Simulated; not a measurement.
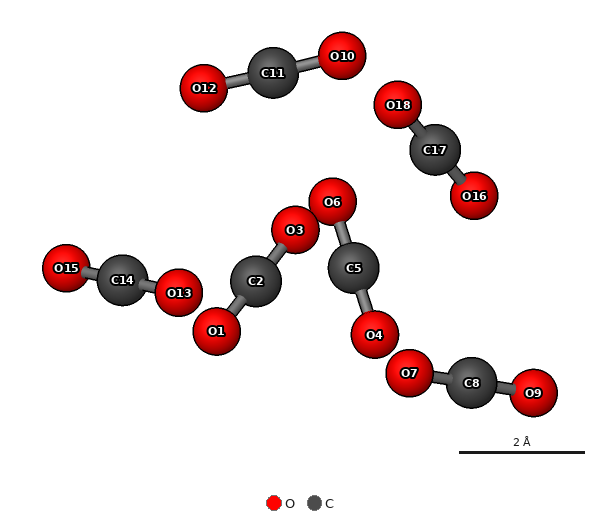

Figure 1. The structure as given in the input (ball-and-stick view, seen at a tilt; atoms are numbered from 1 in the order of the input).

# Geometry relaxation of C$_{6}$O$_{12}$ (part 1 of 2)

C$_{6}$O$_{12}$, computed with RKS PBE-D4/def2-SVP.

The geometry comes from this level: GFN2-xTB. Figures and captions count atoms from 1; the log counts them from 0 in places.

Output
```
The last accepted step is kept in [file] (removed where the run ends without a failure and the disk answers)
Engine: dft, aarch64-unknown-linux-gnu
Functional definition: PBE
  parameter kappa = 0.804
  parameter beta = 0.06672455060314922
  exchange = pbe_x(kappa = kappa, mu = beta*pi^2/3)
  correlation = pbe_c(beta = beta)
2664 factors; their error is unknown
mean field evaluation 1: about -30714.2865 eV, gradient 1.2e2 eV
mean field evaluation 2: about -30665.5959 eV, gradient 2.1e2 eV
mean field evaluation 4: about -30735.6756 eV, gradient 2.1e1 eV
mean field evaluation 8: about -30736.4508 eV, gradient 4.0e-1 eV
mean field evaluation 16: about -30736.3625 eV, gradient 7.8e-4 eV
mean field -30736.36247419 eV, -1129.5404870717 hartree, gradient 5.4e-5 eV, S^2 0.000000; 0 other end points of the search recorded, 0 dependent functions left out
the calculation of the forces begins
reference -30736.36250662 eV, -1129.5404882636 hartree; 66, 66 occupied and 186, 186 virtual orbitals, 2664 factors
relax step   1: F+E_penalty+E_count = -30736.90202808 eV  Δ(F+E_penalty+E_count) = +0.000e0 eV  max|allowed force component| = 2.956e0 eV/Å  Δτ_max = 0.0000 Å  (32 SCF iters, accepted)
these checks for a lower state are left out or cut short: starts, cluster_reference, orbital_swaps, neighbouring_geometries, increment
2664 factors; their error is unknown
mean field -30736.85279606 eV, -1129.5585060679 hartree, gradient 7.5e-6 eV, S^2 0.000000; 0 other end points of the search recorded, 0 dependent functions left out
[... from here on the field's lines of each further geometry are left out, up to the last ...]
relax step   2: F+E_penalty+E_count = -30737.35448179 eV  Δ(F+E_penalty+E_count) = -4.525e-1 eV  max|allowed force component| = 1.551e-1 eV/Å  Δτ_max = 0.1906 Å  (38 SCF iters, accepted)
relax step   3: F+E_penalty+E_count = -30737.37378087 eV  Δ(F+E_penalty+E_count) = -1.930e-2 eV  max|allowed force component| = 4.878e-1 eV/Å  Δτ_max = 0.1674 Å  (36 SCF iters, accepted)
relax step   4: F+E_penalty+E_count = -30737.38054461 eV  Δ(F+E_penalty+E_count) = -6.764e-3 eV  max|allowed force component| = 8.740e-1 eV/Å  Δτ_max = 0.1960 Å  (35 SCF iters, accepted)
relax step   5: F+E_penalty+E_count = -30737.42258239 eV  Δ(F+E_penalty+E_count) = -4.204e-2 eV  max|allowed force component| = 5.782e-2 eV/Å  Δτ_max = 0.2000 Å  (35 SCF iters, accepted)
relax step   6: F+E_penalty+E_count = -30737.43119976 eV  Δ(F+E_penalty+E_count) = -8.617e-3 eV  max|allowed force component| = 2.440e-1 eV/Å  Δτ_max = 0.1480 Å  (36 SCF iters, accepted)
relax step   7: F+E_penalty+E_count = -30737.40947561 eV  Δ(F+E_penalty+E_count) = +2.172e-2 eV  max|allowed force component| = 1.222e0 eV/Å  Δτ_max = 0.1957 Å  (37 SCF iters, rejected (line search))
relax step   8: F+E_penalty+E_count = -30737.43588677 eV  Δ(F+E_penalty+E_count) = -4.687e-3 eV  max|allowed force component| = 8.236e-3 eV/Å  Δτ_max = 0.0781 Å  (30 SCF iters, accepted)
relax step   9: F+E_penalty+E_count = -30737.43713392 eV  Δ(F+E_penalty+E_count) = -1.247e-3 eV  max|allowed force component| = 2.955e-1 eV/Å  Δτ_max = 0.0977 Å  (31 SCF iters, accepted)
relax step  10: F+E_penalty+E_count = -30737.43867938 eV  Δ(F+E_penalty+E_count) = -1.545e-3 eV  max|allowed force component| = 1.042e-1 eV/Å  Δτ_max = 0.0333 Å  (30 SCF iters, accepted)
relax step  11: F+E_penalty+E_count = -30737.43977939 eV  Δ(F+E_penalty+E_count) = -1.100e-3 eV  max|allowed force component| = 2.865e-3 eV/Å  Δτ_max = 0.0349 Å  (30 SCF iters, accepted)
relax step  12: F+E_penalty+E_count = -30737.44029322 eV  Δ(F+E_penalty+E_count) = -5.138e-4 eV  max|allowed force component| = 6.517e-2 eV/Å  Δτ_max = 0.0532 Å  (29 SCF iters, accepted)
relax step  13: F+E_penalty+E_count = -30737.44048096 eV  Δ(F+E_penalty+E_count) = -1.877e-4 eV  max|allowed force component| = 5.428e-2 eV/Å  Δτ_max = 0.0316 Å  (30 SCF iters, accepted)
relax step  14: F+E_penalty+E_count = -30737.44063177 eV  Δ(F+E_penalty+E_count) = -1.508e-4 eV  max|allowed force component| = 3.777e-2 eV/Å  Δτ_max = 0.0247 Å  (30 SCF iters, accepted)
relax step  15: F+E_penalty+E_count = -30737.44076438 eV  Δ(F+E_penalty+E_count) = -1.326e-4 eV  max|allowed force component| = 2.059e-2 eV/Å  Δτ_max = 0.0356 Å  (30 SCF iters, accepted)
relax step  16: F+E_penalty+E_count = -30737.44079553 eV  Δ(F+E_penalty+E_count) = -3.115e-5 eV  max|allowed force component| = 5.429e-2 eV/Å  Δτ_max = 0.0558 Å  (31 SCF iters, accepted)
the calculation of the forces begins
reference -30736.90444511 eV, -1129.5604041358 hartree; 66, 66 occupied and 186, 186 virtual orbitals, 2664 factors
relax step  17: F+E_penalty+E_count = -30737.44085241 eV  Δ(F+E_penalty+E_count) = -5.688e-5 eV  max|allowed force component| = 2.848e-2 eV/Å  Δτ_max = 0.0084 Å  (31 SCF iters, accepted)
2664 factors; their error is unknown
mean field evaluation 160: about -30736.9044 eV, gradient 1.6e-4 eV
```

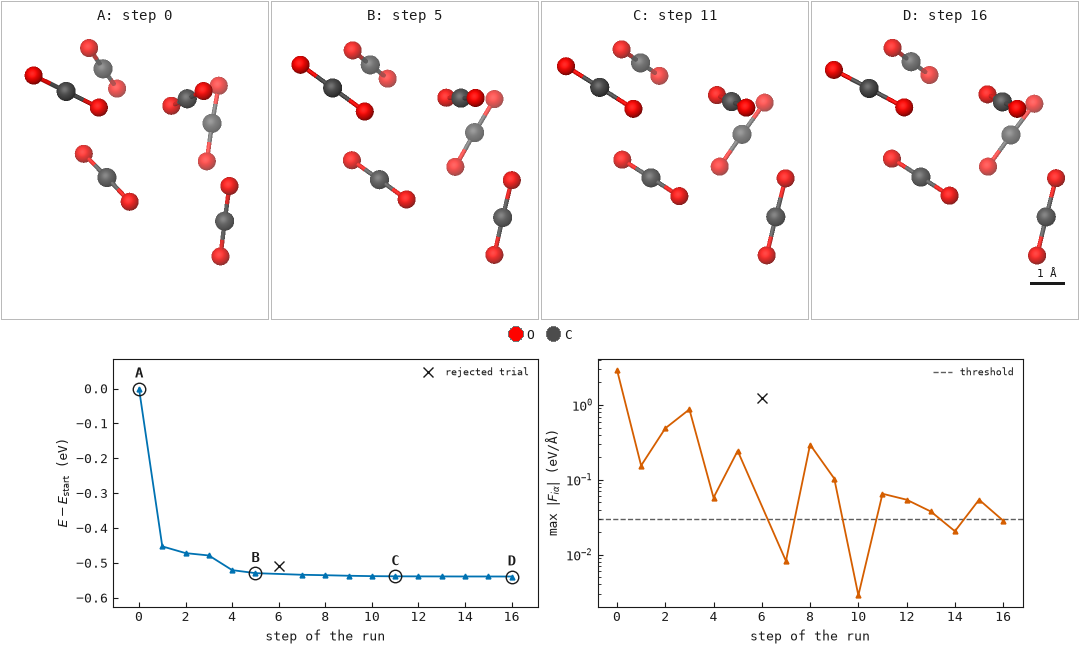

Figure 2. Frames of the relaxation (ball-and-stick view, seen at a tilt) above the curves, on which the letters mark them (the first geometry is step 0 here and step 1 in the log).

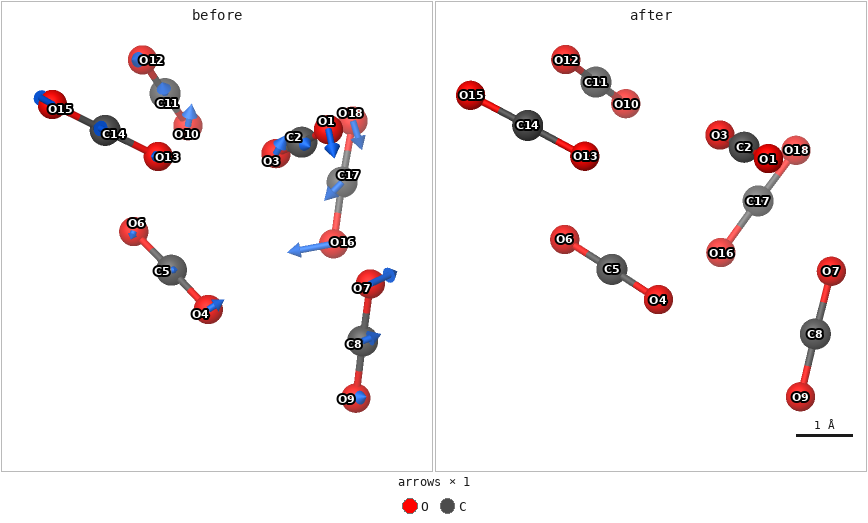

Figure 3. Before (left) and after (right) the relaxation, at one scale (ball-and-stick view, seen at a tilt). The blue arrows give the displacements, at true length. The largest moves after the best rigid fit, 0.86 Å, are those of O15 and O16. By element the largest moves are O 0.86 Å, C 0.47 Å. Among the contacts that change: C2–O3 1.149 → 1.177 Å, C8–O9 1.144 → 1.172 Å, C11–O12 1.151 → 1.174 Å, C5–O6 1.159 → 1.174 Å. Over 16 geometry steps the energy falls by 0.539 eV. The largest force component goes from 3 to 0.028 eV/Å. The line search rejected the trial step at point 6 (counted from 0) and went back. (Atoms are counted from 1 in the order of the input.)

```
mean field -30736.90441217 eV, -1129.5604029253 hartree, gradient 1.7e-5 eV, S^2 0.000000; 1 other end points of the search recorded, 0 dependent functions left out
the calculation of the forces begins
reference -30736.90444511 eV, -1129.5604041358 hartree; 66, 66 occupied and 186, 186 virtual orbitals, 2664 factors
Total energy: -30737.44088535 eV, -1129.5801179508 hartree
Atom 0 at     2.578502     0.485465     1.516739 Å, force    -0.001659    -0.000412    -0.003115 eV/Å
Atom 1 at     1.760022     0.725223     0.715197 Å, force     0.000390     0.003551     0.002578 eV/Å
Atom 2 at     0.941447     0.979729    -0.090833 Å, force     0.002025    -0.004069     0.000383 eV/Å
Atom 3 at    -0.157721    -1.891091     0.830617 Å, force    -0.000818     0.001906     0.000590 eV/Å
Atom 4 at    -1.128290    -1.273175     0.599079 Å, force    -0.003652     0.001986    -0.005408 eV/Å
Atom 5 at    -2.105239    -0.659369     0.382704 Å, force     0.005164    -0.002611     0.004722 eV/Å
Atom 6 at     2.533342    -1.661433    -0.918524 Å, force    -0.009045    -0.015171     0.001531 eV/Å
Atom 7 at     2.152610    -2.769555    -0.811948 Å, force     0.000586    -0.003566    -0.000339 eV/Å
Atom 8 at     1.790256    -3.879671    -0.716062 Å, force     0.005498     0.019298    -0.001627 eV/Å
Atom 9 at    -1.647356     1.687169    -1.830957 Å, force     0.000045     0.000517     0.001224 eV/Å
Atom 10 at    -1.713460     2.130161    -0.746698 Å, force    -0.000641     0.002348     0.000653 eV/Å
Atom 11 at    -1.788303     2.589931     0.331069 Å, force     0.000359    -0.001723    -0.002038 eV/Å
Atom 12 at    -0.535870     0.824649     2.670713 Å, force    -0.028484     0.016452     0.009002 eV/Å
Atom 13 at    -1.450952     1.472735     3.028320 Å, force     0.005029     0.002083     0.001270 eV/Å
Atom 14 at    -2.358572     2.109583     3.406013 Å, force     0.022869    -0.019507    -0.011151 eV/Å
Atom 15 at    -0.221805    -1.154684    -2.260394 Å, force     0.004264     0.002745    -0.000162 eV/Å
Atom 16 at     0.373614    -0.284328    -2.781892 Å, force     0.001023    -0.000740    -0.000469 eV/Å
Atom 17 at     0.973365     0.567290    -3.317794 Å, force    -0.002953    -0.003088     0.002358 eV/Å
Dipole moment:    -0.012175     0.018147     0.050249 e Å
```

Trajectory as extended XYZ (Å, eV, eV/Å), 12 of the 17 frames kept, from step=1 to step=17
```
18
Properties=species:S:1:pos:R:3:forces:R:3 step=1 energy=-30736.90203
O     2.3937    1.0195    1.2414    2.7192   0.5791   2.2949
C     1.5239    0.8299    0.5300   -0.2113  -0.0559  -0.2706
O     0.6587    0.6593   -0.2061   -2.3472  -0.4255  -1.9794
O    -0.4295   -2.0415    0.9737    1.1118  -1.0967   0.4649
C    -1.2359   -1.2753    0.6490   -0.0820   0.0292  -0.0566
O    -2.0563   -0.5209    0.3306   -1.1852   0.9133  -0.3806
O     2.2996   -1.8438   -0.1951    1.1838   2.7234   0.8992
C     1.8958   -2.8666   -0.5261    0.0288   0.2352   0.0378
O     1.5083   -3.8903   -0.8585   -1.1231  -2.9564  -0.9518
O    -1.8314    1.2888   -1.9724   -0.1459  -1.3701  -2.1144
C    -1.7909    1.9135   -1.0061    0.0213  -0.0036  -0.1087
O    -1.7506    2.5646   -0.0576    0.0685   1.4516   2.2156
O    -0.4575    0.8131    2.5031    1.5030  -1.2880  -1.6279
C    -1.1207    1.3740    3.2608   -0.0279   0.0702  -0.0306
O    -1.7791    1.9316    4.0191   -1.5083   1.2641   1.7232
O     0.5697   -1.0790   -2.5791   -0.5063  -2.8998   0.7860
C     0.7102    0.0191   -2.8862    0.0602  -0.0864  -0.0321
O     0.8875    1.1028   -3.2149    0.4409   2.9163  -0.8687
18
Properties=species:S:1:pos:R:3:forces:R:3 step=2 energy=-30737.35448
O     2.5216    1.0565    1.3144    0.1099   0.0124   0.1551
C     1.6381    0.8803    0.5701    0.0273   0.0200  -0.0856
O     0.7606    0.7236   -0.1954   -0.1285  -0.0322  -0.0675
O    -0.4967   -2.1148    0.9565    0.0241   0.0111  -0.0184
C    -1.3468   -1.3666    0.6487    0.0335  -0.0396   0.0016
O    -2.2105   -0.6316    0.3483   -0.0416   0.0329  -0.0006
O     2.4281   -1.8373   -0.2048    0.0465   0.0263   0.0097
C     1.9602   -2.8605   -0.5441   -0.0563  -0.0239  -0.0413
O     1.5092   -3.8874   -0.8850    0.0154   0.0191   0.0136
O    -1.8848    1.3577   -1.9921   -0.0104  -0.0797  -0.0553
C    -1.8268    1.9660   -0.9910    0.0396   0.0779  -0.0171
O    -1.7700    2.6005   -0.0054   -0.0123  -0.0083   0.1125
O    -0.4548    0.8206    2.5669    0.0368  -0.0704  -0.0224
C    -1.1502    1.4153    3.3042   -0.0175   0.0476  -0.0395
O    -1.8405    2.0055    4.0430   -0.0476   0.0326   0.0409
O     0.5000   -1.1563   -2.6730   -0.0924   0.0264   0.0345
C     0.7084   -0.0380   -2.9695    0.1370  -0.0171  -0.0475
O     0.9505    1.0652   -3.2865   -0.0635  -0.0350   0.0273
18
Properties=species:S:1:pos:R:3:forces:R:3 step=4 energy=-30737.38054
O     2.5486    1.0204    1.4116   -0.1378  -0.0340  -0.0771
C     1.6916    0.8808    0.6249    0.0632   0.0095  -0.0295
O     0.8393    0.7600   -0.1789    0.0700   0.0277   0.1226
O    -0.3890   -2.0578    0.8261   -0.2636   0.2175  -0.0658
C    -1.3189   -1.3778    0.5875    0.0399  -0.0596  -0.0010
O    -2.2610   -0.7110    0.3571    0.2498  -0.1447   0.0609
O     2.5512   -1.7929   -0.3629   -0.0639  -0.1514  -0.0621
C     2.0222   -2.8041   -0.6536   -0.0373  -0.0061  -0.0003
O     1.5122   -3.8201   -0.9452    0.1078   0.1612   0.0452
O    -1.7766    1.4549   -1.8653   -0.0023   0.1218   0.2889
C    -1.7739    1.9846   -0.8150    0.0221   0.0370  -0.0434
O    -1.7737    2.5381    0.2239   -0.0089  -0.1661  -0.2212
O    -0.5092    0.7495    2.6066   -0.6046   0.5714   0.4999
C    -1.2500    1.4728    3.1848   -0.0455   0.0521  -0.0396
O    -1.9856    2.1897    3.7679    0.6369  -0.6240  -0.4987
O     0.2299   -1.2030   -2.5145    0.2549   0.8740  -0.3105
C     0.6146   -0.1561   -2.9161    0.0933  -0.0568  -0.0150
O     1.0237    0.8707   -3.3338   -0.3740  -0.8298   0.3468
```

Run time: the run behind this (18 atoms in its input) took 46 s of wall time on 8 threads of Arm Neoverse V2, with a peak memory of 0.49 GiB. The command was `dft run input.yaml --threads 8 --pin off --max-ram 22528MiB --backend cpu --events-out ev --progress --plain --runs-dir out`. The host was shared, and the program was a development build.
